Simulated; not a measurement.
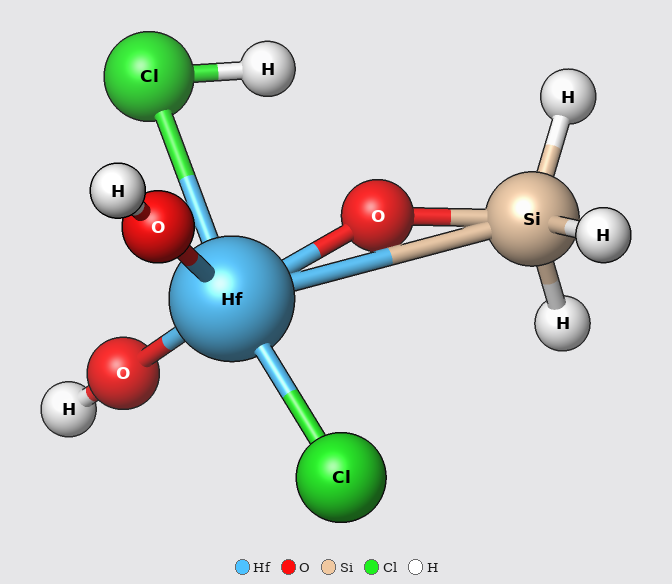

The species is neutral and a spin singlet. Geometry: start. Method: RKS PBE0-D4/def2-SVP, core potentials on Hf.

### Estimate the dipole moment.

3.99 D.

Timing: the PBE0-D4/def2-SVP run behind this (13 atoms in its input) took 3.2 min of wall time on one NVIDIA H100 GPU, with 5 threads of AMD EPYC 7R13. The host and GPU were shared, so the time is rough. The program was a development build.
